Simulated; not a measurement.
## Single-point calculation of Zn

System: Zn (Fm-3m, 1 atom in the cell).
Method: DFT, LDA, PAW with the program's default frozen-core files, scalar-relativistic, no spin polarisation.

Its volume is 0.72 times that of the source entry. It belongs to a series of runs on one base structure; here: volume scaled by 0.716, to set the pressure. Figures and captions count atoms from 1; the log counts them from 0 in places.

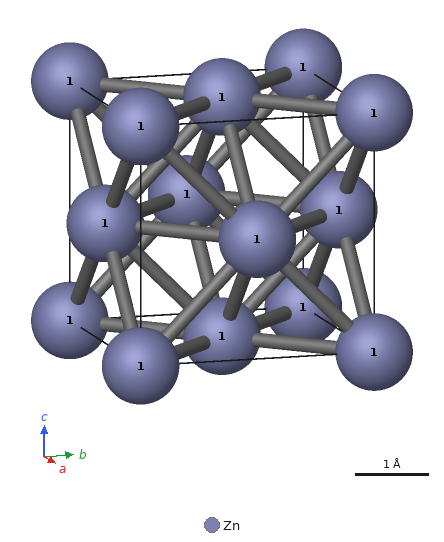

Figure 1. The structure as given in the input (ball-and-stick view of the cell 4 times as large as that of the calculation, set on its symmetry axes, seen slightly off an axis; atoms are numbered from 1 in the order of the input). An atom can appear more than once, as a periodic image. Near neighbours in the periodic cell (some may lie outside the picture): Zn has 12 Zn at 2.39 Å.

### Input
```yaml
crystal:
  lattice:
    - [0.0, 1.6912678809, 1.6912678809]
    - [1.6912678809, 0.0, 1.6912678809]
    - [1.6912678809, 1.6912678809, 0.0]
  atoms:
    - { symbol: Zn, position: [0.0, 0.0, 0.0] }
kpoints:
  mp_grid: { grid: [19, 19, 19] }
scf:
  occupations: { method: fermi_dirac, width: 0.08 }
hamiltonian:
  xc: lda
  pseudopotentials: { kind: paw }
output:
  forces: true
  stress: true
  eigenvalues: true
```

Launch command:
```bash
dft run input.yaml --threads 1 --pin off --max-ram 3584MiB --backend cpu --events-out ev --progress --plain --runs-dir out
```

### The program's output
```
Engine: dft, aarch64-unknown-linux-gnu
Pseudopotentials: kind: paw
Pseudopotential: Zn, paw, valence charge 12, recommended cutoff 420 eV (normal), Zn.paw
Functional definition: SPW92
  exchange = slater_x
  correlation = pw_c
Crystal: 1 atoms, lattice volume = 9.675 Å³
Basis set: ecut = 420 eV, 169 PW (Γ)
Bands: 10, of which v1, the nominal top of the filled ones, is band 6 counted from 1 (5 counted from 0)
Symmetry: 48 space group operations
Space group: Fm-3m (ITA 225), of the structure as read, at distance tolerance 2.1e-5 Å
k-points: 220 of 6859
Non-local potential: Zn, projectors of the file, l = 0: 2, l = 1: 2, l = 2: 3, l = 3: 1
PAW form: soft (Blöchl's): semilocal exchange-correlation on the pseudo side does not see the compensation charge
PAW frozen core: Zn, regenerated for the run's functional, and the local potential with it (the file was generated under x = pbe(κ = 0.804, μ = 0.2195149727645171), c = pbe(β = 0.06672455060314922))
PAW one-centre angular grid: Zn, 590 points (default); XC on 64 Gauss nodes
Initial density: superposition of atomic densities (neutral atoms: chi_scale 0, normalization atom), corrected by the library's trained network
Initial wavefunctions: pseudopotential atomic-orbital guess
Functional: x = slater, c = lda
SCF iter   1: F=—  HF=-3245.556129 eV  |F-HF|=—  |Δ(HF+E_count)|=         —  Δρ=3.40e-3  dr2=3.99e-4  ethr=1.77e-3  ⟨swp⟩=5.1  Hψ=14979  notcnv=0
preconditioner: auto → none  [metal: Δε(μ)=0.020 eV  Ē_g=22.047 eV  σ=0.080 eV  W_gap=0.06  n_scr=0 (ndim 8)  ℏωp=41.4 eV  f_vac=0.000  D(μ)=0.27/eV (n_scr^D=0)]
SCF iter   2: F=—  HF=-3245.556422 eV  |F-HF|=—  |Δ(HF+E_count)|=   2.94e-4  Δρ=2.71e-3  dr2=3.49e-4  ethr=3.33e-6  ⟨swp⟩=2.5  Hψ=5865  notcnv=0
SCF iter   3: F=—  HF=-3245.556308 eV  |F-HF|=—  |Δ(HF+E_count)|=   1.14e-4  Δρ=8.94e-4  dr2=2.07e-5  ethr=2.91e-6  ⟨swp⟩=2.1  Hψ=3332  notcnv=0
SCF iter   4: F=—  HF=-3245.556329 eV  |F-HF|=—  |Δ(HF+E_count)|=   2.10e-5  Δρ=4.20e-5  dr2=3.61e-8  ethr=1.73e-7  ⟨swp⟩=1.3  Hψ=2459  notcnv=0
SCF iter   5: F=—  HF=-3245.556329 eV  |F-HF|=—  |Δ(HF+E_count)|=   4.73e-8  Δρ=1.49e-5  dr2=1.10e-8  ethr=3.01e-10  ⟨swp⟩=2.6  Hψ=4001  notcnv=0
SCF iter   6: F=-3245.556329 eV  HF=-3245.556329 eV  |F-HF|=5.65e-9  |Δ(HF+E_count)|=   1.95e-8  Δρ=4.01e-6  dr2=8.59e-10  ethr=9.16e-11  ⟨swp⟩=5.8  Hψ=10897  notcnv=0
SCF 1 converged in 6 iterations: F = -3245.556329 eV  dr2 = 8.59e-10
  greatest PAW one-centre occupation: 0.982 electrons in one spin orbital (limit 2), on the Zn atom at site 0 (counted from 0), in its partial waves of l = 2
```

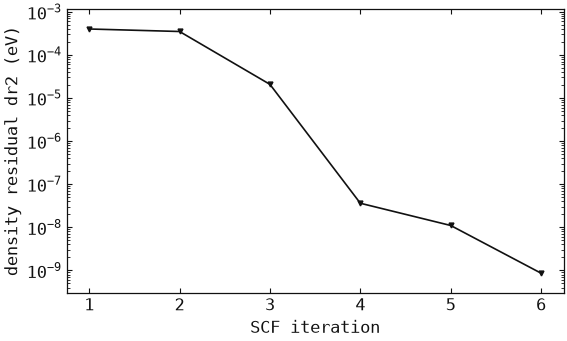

Figure 2. Convergence of the self-consistent field: density residual dr2 against the SCF iteration. The residual falls at every step.

```
SCF converged after 6 iterations
Free energy (F): -3245.556329 eV
Harris-Foulkes:  -3245.556329 eV  (|F-HF|=5.65e-9)
Internal energy: -3245.550985 eV  (E = F + TS)
E sigma→0 (E₀):  -3245.553657 eV
Entropy (-TS):   -0.005345 eV (-5.345 meV/atom)
Fermi energy:    19.518213 eV
--- Per-component energies (eV) ---
  E_band       = 126.744030
  E_kinetic    = 138.032416
  E_local      = -1225.918215  (includes V_loc(G=0)·N_el)
  E_nonlocal   = 611.636142
  E_hartree    = 524.719553
  E_xc         = -140.611253
  E_vxc        = -59.820040  (∫ρ·V_xc dr)
  E_paw        = -1749.669247  (= ΣΔE_a)
  E_vpaw       = -386.623720  (= ΣTr[D̂ρ^β])
  E_aug_tail   = -0.000341  (compensation charges beyond the density's cutoff)
  E_ewald      = -1405.297180
  E_core_change = 1.557141  (= ΣΔE_core)
  E_smearing   = -0.005345  (= −TS)
  E_closure    = 0.000000  (closes the sum)
  Σ components = -3245.556329   (vs F -3245.556329, Δ=0.00e0)
--- Forces (eV/Å), atoms counted from 1 ---
  atom   1  Zn     0.00000000    -0.00000000     0.00000000
  max |Σ_I F_I| component: 5.26e-31 eV/Å
--- Stress (GPa, compression-positive) ---
       78.205169      -0.000000      -0.000000
       -0.000000      78.205169      -0.000000
       -0.000000       0.000000      78.205169
  P = ⅓ Tr σ = 78.2052 GPa (782.052 kbar)
--- Band table (eV; the first three rows and the last of 220) ---
  k-point 0: bands = ["4.4747", "9.7567", "9.7567", "9.7567", "10.6288", "10.6288", "40.6973", "43.8019", "43.8019", "43.8019"]
  k-point 1: bands = ["4.5898", "9.7368", "9.7776", "9.7776", "10.6212", "10.6212", "40.0001", "42.2841", "43.3460", "43.3460"]
  k-point 2: bands = ["4.9303", "9.6845", "9.8330", "9.8330", "10.6052", "10.6052", "37.4521", "41.5916", "42.5620", "42.5620"]
  k-point 219: bands = ["8.7840", "9.2659", "9.4902", "10.6349", "11.3882", "21.4738", "21.6999", "24.3503", "25.6800", "45.5593"]
```

### Results in brief

- outcome: converged
- space group (tolerance 0.01 Å): Fm-3m (225)
- electrons treated: 12
- free energy: −3245.5563 eV
- Fermi energy: 19.518 eV
- pressure: 78.21 GPa
- largest force (length of the vector): under 0.001 eV/Å
- hardware: 1 thread of Arm Neoverse V2, 112 GiB of memory available, shared host
- wall time: 1.5 s
- peak memory: 0.25 GiB

### Remarks

The cell is under a pressure of 78 GPa at this level, so it is not at its equilibrium volume.
